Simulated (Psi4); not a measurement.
## Polarizability calculation of SiH3O (charge −1) (part 1 of 2)

The run: polarizability calculation of SiH3O, charge −1. Method and program: CC2/pcseg-1, RHF (Psi4 1.11).

The geometry comes from this level: GFN2-xTB.

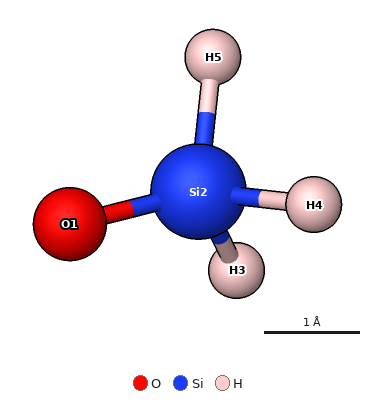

**Figure 1.** The structure as given in the input (ball-and-stick view, seen at a tilt; atoms are numbered from 1 in the order of the input). Bond lengths as drawn: H–Si 1.52 Å and O–Si 1.53 Å.

## Input (job.inp)
```
memory 1600 mb

molecule molecule1 {
  -1 1
  O     -2.72908578     0.51285277     1.32299726
  Si    -0.15628035     0.02947973     0.07521110
  H     -0.19736300    -0.46755604    -2.74501617
  H      1.31870758    -2.21969120     1.06093004
  H      1.76402154     2.14491474     0.28587777
  units bohr
}

set {
  basis pcseg-1
  scf_type pk
  freeze_core true
  omega [589, nm]
}

e, wfn = properties('cc2', properties=['polarizability'], return_wfn=True)
print_variables()
```

Run on 1 thread of AMD EPYC (Zen 5), 16 GiB of memory available, shared host.

Run as:
```bash
psi4 -n 1 job.inp job.out
```

## Log
```
Psi4 1.11 release

   => Loading Basis Set <=

    Name: PCSEG-1
    Role: ORBITAL
    Keyword: BASIS

         ---------------------------------------------------------
                                   SCF
                              RHF Reference
                        1 Threads,   1525 MiB Core
         ---------------------------------------------------------

  ==> Geometry <==

    Molecular point group: c1
    Full point group: C1

    Geometry (in Bohr), charge = -1, multiplicity = 1:

       Center              X                  Y                   Z               Mass
    ------------   -----------------  -----------------  -----------------  -----------------
         O           -1.769079606883     0.332383461219     0.857924227344    15.994914619570
         SI           0.803725823117    -0.150989578781    -0.389861932656    27.976926534650
         H            0.762643173117    -0.648025348781    -3.210089202656     1.007825032230
         H            2.278713753117    -2.400160508781     0.595857007344     1.007825032230
         H            2.724027713117     1.964445431219    -0.179195262656     1.007825032230

  Running in c1 symmetry.

  Rotational constants: A =      3.00864  B =      0.54359  C =      0.54356 [cm^-1]
  Rotational constants: A =  90196.63643  B =  16296.36156  C =  16295.54326 [MHz]
  Nuclear repulsion =   58.863469220190268

  Charge       = -1
  Multiplicity = 1
  Electrons    = 26
  Nalpha       = 13
  Nbeta        = 13

  ==> Algorithm <==

  SCF Algorithm Type is PK.
  DIIS enabled.
  MOM disabled.
  Fractional occupation disabled.
  Guess Type is SAD.
  Energy threshold   = 1.00e-10
  Density threshold  = 1.00e-10
  Integral threshold = 1.00e-12

  ==> Primary Basis <==

  Basis Set: PCSEG-1
    Blend: PCSEG-1
    Number of shells: 23
    Number of basis functions: 47
    Number of Cartesian functions: 49
    Spherical Harmonics?: true
    Max angular momentum: 2

  ==> Integral Setup <==

  Using in-core PK algorithm.
   Calculation information:
      Number of atoms:                   5
      Number of AO shells:              23
      Number of primitives:             50
      Number of atomic orbitals:        49
      Number of basis functions:        47

      Integral cutoff                 1.00e-12
      Number of threads:                 1

  Performing in-core PK
  Using 1273512 doubles for integral storage.
  We computed 37864 shell quartets total.
  Whereas there are 38226 unique shell quartets.

  ==> DiskJK: Disk-Based J/K Matrices <==

    J tasked:                  Yes
    K tasked:                  Yes
    wK tasked:                  No
    Memory [MiB]:             1144
    Schwarz Cutoff:          1E-12

  Minimum eigenvalue in the overlap matrix is 1.1516045948E-02.
  Reciprocal condition number of the overlap matrix is 2.7755126525E-03.
    Using symmetric orthogonalization.

  ==> Pre-Iterations <==

  SCF Guess: Superposition of Atomic Densities via on-the-fly atomic UHF (no occupation information).

   -------------------------
    Irrep   Nso     Nmo
   -------------------------
     A         47      47
   -------------------------
    Total      47      47
   -------------------------

  ==> Iterations <==

                        Total Energy        Delta E     RMS |[F,P]|

   @RHF iter SAD:  -364.65165268547798   -3.64652e+02   0.00000e+00
   @RHF iter   1:  -365.32832661616715   -6.76674e-01   1.35245e-02 ADIIS/DIIS
   @RHF iter   2:  -365.39492371874849   -6.65971e-02   1.18008e-02 ADIIS/DIIS
   @RHF iter   3:  -365.51361660773534   -1.18693e-01   7.76766e-04 ADIIS/DIIS
   @RHF iter   4:  -365.51472266147567   -1.10605e-03   1.28875e-04 ADIIS/DIIS
   @RHF iter   5:  -365.51476891491268   -4.62534e-05   2.36765e-05 DIIS
   @RHF iter   6:  -365.51477079240459   -1.87749e-06   5.22369e-06 DIIS
   @RHF iter   7:  -365.51477089056482   -9.81602e-08   1.44481e-06 DIIS
   @RHF iter   8:  -365.51477089894661   -8.38179e-09   3.21244e-07 DIIS
   @RHF iter   9:  -365.51477089931171   -3.65105e-10   3.74469e-08 DIIS
   @RHF iter  10:  -365.51477089931507   -3.35376e-12   6.65418e-09 DIIS
   @RHF iter  11:  -365.51477089931660   -1.53477e-12   9.73066e-10 DIIS
   @RHF iter  12:  -365.51477089931717   -5.68434e-13   1.05659e-10 DIIS
   @RHF iter  13:  -365.51477089931666    5.11591e-13   1.73081e-11 DIIS
  Energy and wave function converged.

  ==> Post-Iterations <==

    Orbital Energies [Eh]
    ---------------------

    Doubly Occupied:

       1A    -68.527496     2A    -20.204116     3A     -5.891612
       4A     -4.007654     5A     -4.007318     6A     -4.007318
       7A     -0.976383     8A     -0.464823     9A     -0.281247
      10A     -0.281136    11A     -0.256869    12A     -0.166882
      13A     -0.166845

    Virtual:

      14A      0.333387    15A      0.369684    16A      0.369763
      17A      0.416723    18A      0.525220    19A      0.525239
      20A      0.570981    21A      0.769416    22A      0.850276
      23A      0.850410    24A      0.959450    25A      1.060414
      26A      1.060511    27A      1.291912    28A      1.420688
      29A      1.420931    30A      1.490041    31A      1.490099
      32A      1.731352    33A      2.092631    34A      2.286272
      35A      2.343920    36A      2.343938    37A      2.499699
      38A      2.499766    39A      2.559316    40A      2.825214
      41A      2.848767    42A      2.848829    43A      3.031913
      44A      3.032108    45A      3.132252    46A      3.132629
      47A      3.645882

    Final Occupation by Irrep:
              A
    DOCC [    13 ]
    NA   [    13 ]
    NB   [    13 ]

  @RHF Final Energy:  -365.51477089931666

   => Energetics <=

    Nuclear Repulsion Energy =             58.8634692201902681
    One-Electron Energy =                -630.2770838402321942
    Two-Electron Energy =                 205.8988437207252673
    Total Energy =                       -365.5147708993166589

Computation Completed

Properties will be evaluated at   0.000000,   0.000000,   0.000000 [a0]

Properties computed using the SCF density matrix

 Multipole Moments:

 ------------------------------------------------------------------------------------
     Multipole            Electronic (a.u.)      Nuclear  (a.u.)        Total (a.u.)
 ------------------------------------------------------------------------------------

 L = 1.  Multiply by 2.5417464519 to convert [e a0] to [Debye]
 Dipole X            :         -2.1896942            2.8649093            0.6752151
 Dipole Y            :          0.4117782           -0.5385268           -0.1267486
 Dipole Z            :          1.0592255           -1.3881007           -0.3288752
 Magnitude           :                                                    0.7616689

 ------------------------------------------------------------------------------------

	total time  =          0 seconds =       0.00 minutes
 MINTS: Wrapper to libmints.

   Calculation information:
      Number of threads:                 1
      Number of atoms:                   5
      Number of AO shells:              23
      Number of SO shells:              23
      Number of primitives:             50
      Number of atomic orbitals:        49
      Number of basis functions:        47

      Number of irreps:                  1
      Integral cutoff                 1.00e-12
      Number of functions per irrep: [  47 ]

 OEINTS: Overlap, kinetic, potential, dipole, and quadrupole integrals
         stored in file 35.

      Computing two-electron integrals...done
      Computed 615308 non-zero two-electron integrals.
        Stored in file 33.

	Wfn Parameters:
	--------------------
	Wavefunction         = CC2
	Number of irreps     = 1
	Number of MOs        = 47
	Number of active MOs = 41
	AO-Basis             = NONE
	Semicanonical        = false
	Reference            = RHF
	Print Level          = 1

	IRREP	# MOs	# FZDC	# DOCC	# SOCC	# VIRT	# FZVR
	-----	-----	------	------	------	------	------
	 A	   47	    6	    7	    0	    34	    0
	Transforming integrals...
	IWL integrals will be deleted.
	(OO|OO)...
	Presorting SO-basis two-electron integrals.
	Sorting File: SO Ints (nn|nn) nbuckets = 1
	Constructing frozen core operators
	Starting first half-transformation.
	Sorting half-transformed integrals.
	First half integral transformation complete.
	Starting second half-transformation.
	Two-electron integral transformation complete.
	(OO|OV)...
	Starting second half-transformation.
	Two-electron integral transformation complete.
	(OO|VV)...
	Starting second half-transformation.
	Two-electron integral transformation complete.
	(OV|OO)...
	Starting first half-transformation.
	Sorting half-transformed integrals.
	First half integral transformation complete.
	Starting second half-transformation.
	Two-electron integral transformation complete.
	(OV|OV)...
	Starting second half-transformation.
	Two-electron integral transformation complete.
	(OV|VV)...
	Starting second half-transformation.
	Two-electron integral transformation complete.
	(VV|OO)...
	Starting first half-transformation.
	Sorting half-transformed integrals.
	First half integral transformation complete.
	Starting second half-transformation.
	Two-electron integral transformation complete.
	(VV|OV)...
	Starting second half-transformation.
	Two-electron integral transformation complete.
	(VV|VV)...
	Starting second half-transformation.
	Two-electron integral transformation complete.
	Frozen core energy     =   -386.27885173949841

	Size of irrep 0 of <ab|cd> integrals:      1.336 (MW) /     10.691 (MB)
	Total:                                     1.336 (MW) /     10.691 (MB)

	Size of irrep 0 of <ia|bc> integrals:      0.275 (MW) /      2.201 (MB)
	Total:                                     0.275 (MW) /      2.201 (MB)

	Size of irrep 0 of tijab amplitudes:       0.057 (MW) /      0.453 (MB)
	Total:                                     0.057 (MW) /      0.453 (MB)

	Nuclear Rep. energy          =     58.86346922019027
	SCF energy                   =   -365.51477089931666
	One-electron energy          =    -71.01040807844285
	Two-electron energy          =     32.91101969843401
	Reference energy             =   -365.51477089931700

	total time  =          1 seconds =       0.02 minutes
            **************************
            *                        *
            *        CCENERGY        *
            *                        *
            **************************

    Nuclear Rep. energy (wfn)     =   58.863469220190268
    SCF energy          (wfn)     = -365.514770899316659
    Reference energy    (file100) = -365.514770899317000

    Input parameters:
    -----------------
    Wave function   =     CC2
    Reference wfn   =     RHF
    Brueckner       =     No
    Memory (Mbytes) =     1600.0
    Maxiter         =     50
    R_Convergence   =     1.0e-07
    E_Convergence   =     1.0e-08
    Restart         =     Yes
    DIIS            =     Yes
    AO Basis        =     NONE
    ABCD            =     NEW
    Cache Level     =     2
    Cache Type      =     LOW
    Print Level     =     1
    Num. of threads =     1
    # Amps to Print =     10
    Print MP2 Amps? =     No
    Analyze T2 Amps =     No
    Print Pair Ener =     No
    Local CC        =     No
    SCS-MP2         =     False
    SCSN-MP2        =     False
    SCS-CCSD        =     False

MP2 correlation energy -0.2980445178198291
                Solving CC Amplitude Equations
                ------------------------------
  Iter             Energy              RMS        T1Diag      D1Diag    New D1Diag    D2Diag
  ----     ---------------------    ---------   ----------  ----------  ----------   --------
     0        -0.298044517819829    0.000e+00    0.000000    0.000000    0.000000    0.121062
     1        -0.297804084831662    4.790e-02    0.012802    0.030509    0.030509    0.121062
     2        -0.301358179270416    1.754e-02    0.014481    0.034751    0.034751    0.126085
     3        -0.303076349556059    1.227e-02    0.019509    0.047645    0.047645    0.129010
     4        -0.303059940087042    1.929e-03    0.019944    0.048977    0.048977    0.129381
     5        -0.303055750777765    8.045e-04    0.020085    0.049487    0.049487    0.129470
     6        -0.303058584552133    1.893e-04    0.020120    0.049600    0.049600    0.129481
     7        -0.303058798749156    7.044e-05    0.020126    0.049624    0.049624    0.129485
     8        -0.303058246960552    2.371e-05    0.020124    0.049619    0.049619    0.129485
     9        -0.303058196617357    7.050e-06    0.020123    0.049618    0.049618    0.129485
    10        -0.303058205046946    2.631e-06    0.020124    0.049620    0.049620    0.129485
    11        -0.303058215186128    7.863e-07    0.020124    0.049620    0.049620    0.129485
    12        -0.303058218057343    3.418e-07    0.020124    0.049620    0.049620    0.129485
    13        -0.303058211654516    1.160e-07    0.020124    0.049620    0.049620    0.129485
    14        -0.303058211151518    3.284e-08    0.020124    0.049620    0.049620    0.129485

    Iterations converged.

    Largest TIA Amplitudes:
              6   1        -0.0365534245
              5   2        -0.0365365482
              3   1        -0.0210682620
              2   2        -0.0210313835
              5   5        -0.0165706120
              6   4        -0.0165568565
              4   7         0.0134302078
              3   4        -0.0134188213
              2   5        -0.0134047863
              4   3         0.0125163647
```

The Psi4 run behind this (5 atoms in its input) needed 6.3 s (wall time) on one thread of AMD EPYC 9R45 (Zen 5). The machine was shared, so the time is rough.
